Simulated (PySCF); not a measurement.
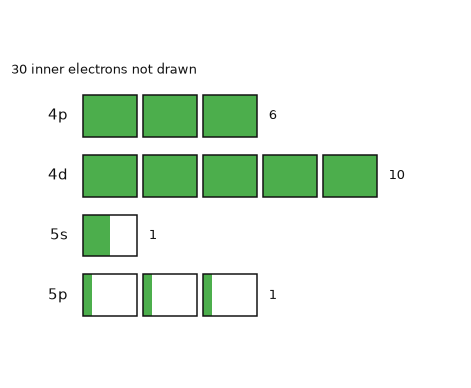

The outer shells of the nominal configuration: a box for each of the 2l + 1 orbitals, shaded by the share of the shell that is filled, with the electron count at the right.

Cd: atomic calculation

- system: Cd, configuration 1s2 2s2 2p6 3s2 3p6 3d10 4s2 4p6 4d10 5s1 5p1, multiplicity 3.
- method: unrestricted PBE, def2-TZVPPD with ECP28, scalar-relativistic core potential (PySCF)

### The input
```python
from pyscf import gto, scf, dft, mp, cc
import basis_set_exchange as bse
txt = bse.get_basis("def2-TZVPPD", elements=["Cd"], fmt="nwchem", header=False)
cut = txt.index("\nECP")
mol = gto.M(atom="Cd 0 0 0", charge=0, spin=2, symmetry="D2h",
            basis=gto.basis.parse(txt[:cut]),
            ecp={"Cd": gto.basis.parse_ecp(txt[cut:])})
mf = dft.UKS(mol, xc="PBE")
mf.irrep_nelec = {'Ag': (4, 3), 'B1g': (1, 1), 'B2g': (1, 1), 'B3g': (1, 1), 'B1u': (1, 1), 'B2u': (2, 1), 'B3u': (1, 1)}
mf.kernel()
```

The script is an equivalent of what the driver set up; the driver started from orbitals of its own, so the log can be shorter than this script's would be, and it computed the properties (radii, ⟨L²⟩, response) afterwards. It held the occupations shell by shell, which the script's counts by irreducible representation don't always enforce.

Hardware: 1 thread of Arm Neoverse V2, 23 GiB of memory available, shared host.

Launched within a batch (the task file carries these settings):
```bash
OMP_NUM_THREADS=1 python <driver script> TASK.json OUT
```

### Output (extracts)
```
damping factor = 0
level_shift factor = 0
DIIS = <class 'pyscf.scf.diis.CDIIS'>
diis_start_cycle = 1
diis_space = 10
diis_damp = 0
SCF conv_tol = 1e-09
SCF conv_tol_grad = None
number electrons alpha = 11  beta = 9
XC functionals = PBE
    J. P. Perdew, K. Burke, and M. Ernzerhof.,  Phys. Rev. Lett. 77, 3865 (1996)
    J. P. Perdew, K. Burke, and M. Ernzerhof.,  Phys. Rev. Lett. 78, 1396 (1997)
    J. P. Perdew, K. Burke, and M. Ernzerhof.,  Phys. Rev. Lett. 77, 3865 (1996)
    J. P. Perdew, K. Burke, and M. Ernzerhof.,  Phys. Rev. Lett. 78, 1396 (1997)
cycle= 1 E= -167.635630283208  delta_E= -0.01  |g|= 0.11  |ddm|= 0.395
cycle= 2 E= -167.633102203619  delta_E= 0.00253  |g|= 0.151  |ddm|= 0.164
cycle= 3 E= -167.638575563347  delta_E= -0.00547  |g|= 0.00074  |ddm|= 0.0952
cycle= 4 E= -167.638575702081  delta_E= -1.39e-07  |g|= 0.000111  |ddm|= 0.000819
cycle= 5 E= -167.638575705309  delta_E= -3.23e-09  |g|= 8.41e-06  |ddm|= 0.000123
cycle= 6 E= -167.638575705334  delta_E= -2.51e-11  |g|= 1.05e-06  |ddm|= 1.24e-05
converged SCF energy = -167.638575705334  <S^2> = 2.0014722  2S+1 = 3.0009813
```

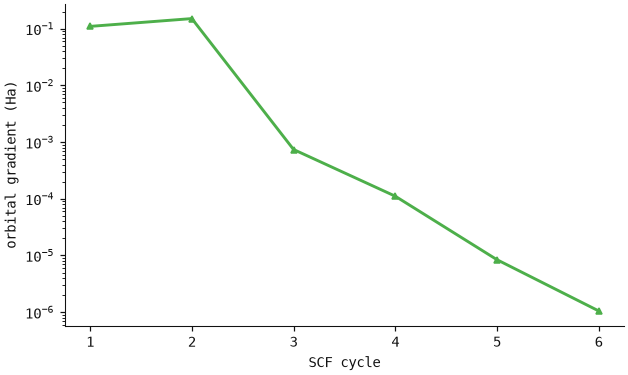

Convergence: orbital gradient against the SCF cycle. The residual falls almost steadily, with no more than small rises or pauses. It goes from 0.11 to 1.1×10⁻⁶ in 6 steps.

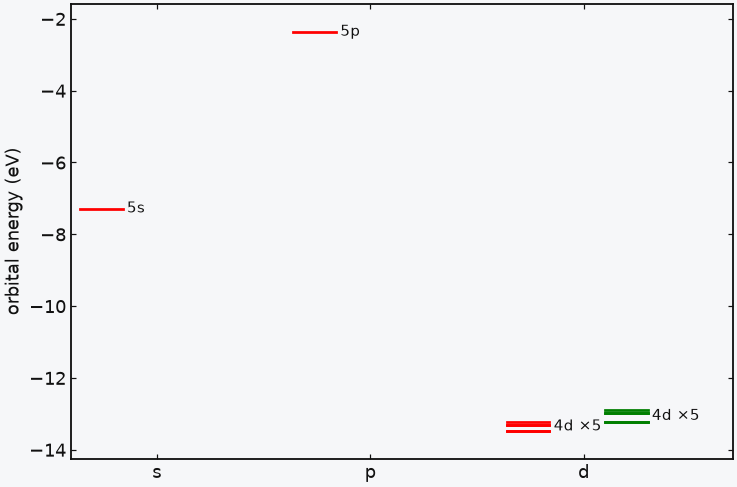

Orbital energies of the mean field, from the top down to −13.5 eV, by angular momentum, α spin at the left of each column and β at the right; ×n counts the orbitals under one label. Empty levels that the record names by l alone aren't drawn. The highest filled orbital is 5p α at −2.37 eV, the lowest empty one s β at −5.99 eV.

### Key numbers

- outcome: converged
- total energy (valence electrons, under a core potential): −167.638576 hartree
- ⟨S²⟩: 2.001
- ⟨L²⟩: 2.01
- SCF iterations: 6
- wall time: 0.51 s

### Remarks

This is not the ground configuration of the species.
